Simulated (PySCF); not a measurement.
## Electronic structure of C₆H₇F₃Si (SMILES CC1=C[SiH2]C(C(F)(F)F)=C1) in real space

Input

```
{"job": {"kind": "nmr", "xc": "PBE0", "basis": "pcSseg-1"}, "charge": 0, "multiplicity": 1}
C     -2.648835     0.201200    -0.256773
C     -1.244381    -0.206424     0.050562
C     -0.869354    -1.320262     0.723072
Si     0.993863    -1.342808     0.835991
C      1.123376     0.281802    -0.105963
C      2.335911     1.050712    -0.485195
F      2.052872     2.180407    -1.144022
F      3.144514     0.325760    -1.269786
F      3.051124     1.390898     0.596780
C     -0.132055     0.668266    -0.402461
H     -3.376118    -0.518058     0.142099
H     -2.868932     1.193545     0.170680
H     -2.802108     0.285208    -1.345576
H     -1.603094    -2.031993     1.108090
H      1.645923    -2.479401     0.121056
H      1.534032    -1.260361     2.224788
H     -0.349152     1.589717    -0.954674
```

Command:

```sh
OMP_NUM_THREADS=1 python probes_run.py task.json out
```

Geometry: PBE0-D3(BJ)/def2-SVP.

All numbers below come from PBE0/pcSseg-1, SCF density, gas phase, non-relativistic in PySCF 2.14.0.

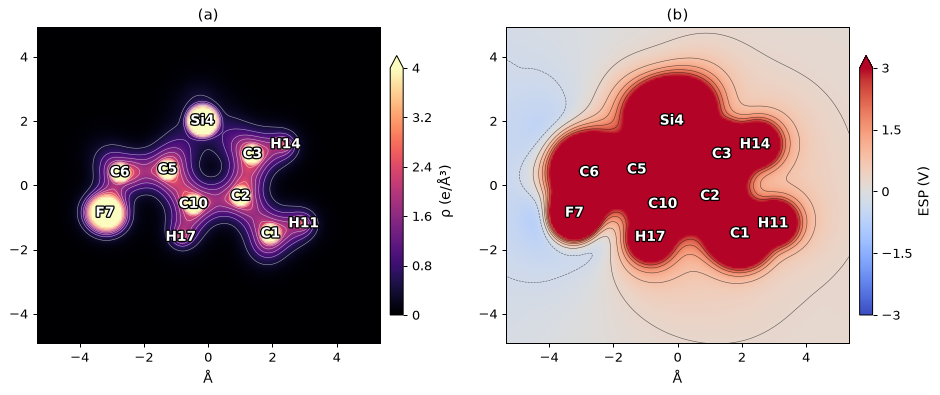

Figure 1. (a) total electron density; (b) electrostatic potential on the plane of atoms C5, C10 and H17.

Interpret the plot.

- The section cuts through C, Si, F and H sites.
- C–F (1.34 Å): ρ is about 2.4 e/Å³ halfway.
- C–C (1.35 Å): ρ at the midpoint is about 2.2 e/Å³.
- C–Si (1.87 Å): ρ is about 0.95 e/Å³ halfway.
- C–H (1.09 Å): ρ at the midpoint is about 1.9 e/Å³.
- C–C (1.49 Å): ρ is about 1.9 e/Å³ halfway.
- In this plane, outside the dense part of the molecule, the potential is most negative (−0.7 V) near F7.

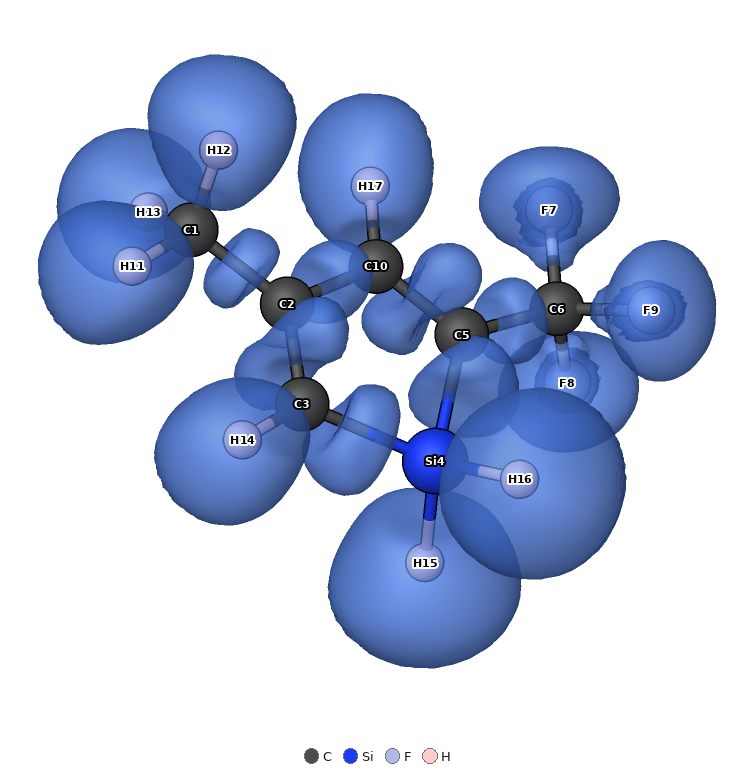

Figure 2. Isosurface of the ELF at 0.75 (blue), seen at a tilt. Core shells and regions of very low density are left out.

Where are the electrons localised?

The ELF exceeds this value in five regions between bonded C–C atoms (shared pairs), two regions between bonded C–Si atoms (shared pairs), seven regions around hydrogen nuclei and three regions on F in which the atom's valence shell and bonds are merged. Along the contacts the grid gives the following. C–F (1.34 Å): the ELF peaks at about 0.85 between the atoms (a shared but strongly polarised pair). C–C (1.35 Å): the ELF peaks at about 0.95 between the atoms (localised, covalent bonding).

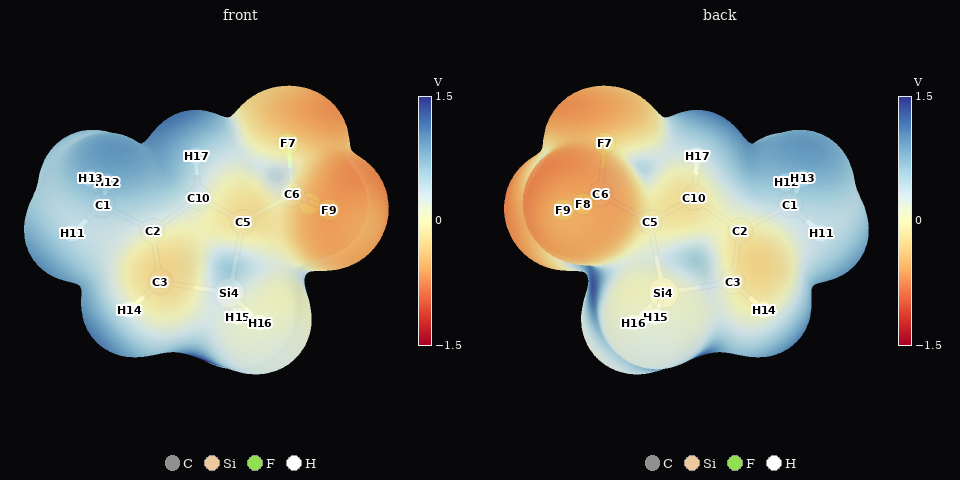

Figure 3. The molecular electrostatic potential painted on the density surface at 0.002 e/bohr³, seen from the front and from behind; the colour scale runs from red (negative) to blue (positive).

Where is the surface potential most negative and most positive?

The most negative region (about −0.7 V) lies over F8 and F9, the most positive (about +1.4 V) over Si4.

What dipole moment does the calculation give?

Its dipole moment is 3.29 D.

The PBE0/pcSseg-1 NMR shielding run behind this (17 atoms in its input) took 89 s of wall time on one thread of Arm Neoverse N1, with a peak memory of 1 GiB. The host was shared with other jobs, which can slow a run.
